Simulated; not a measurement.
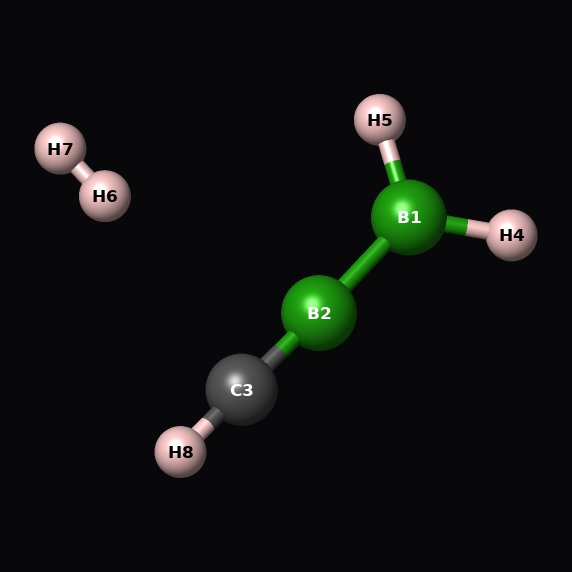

Atoms carry their numbers in the input. Charge −1, singlet. The computed structure is the end point of a PBE0-D4/def2-TZVPD optimisation. No frequency run is at hand to confirm it as a minimum.

**Describe the coordination of atom 3.**

C3 has 2 neighbours (B2 at 1.34, H8 at 1.07 Å); the arrangement is linear.

**Describe the coordination of atom 2.**

B2 has 2 neighbours (B1 at 1.61, C3 at 1.34 Å); the arrangement is linear.

**What is the geometry at B1?**

B1 has 3 neighbours (B2 at 1.61, H4 at 1.21, H5 at 1.21 Å); the arrangement is trigonal planar.

The PBE0-D4/def2-TZVPD run behind this (8 atoms in its input) needed 30 s of wall time on 2 threads of Arm Neoverse V1. The host was shared, so the time is rough. The program was a development build.
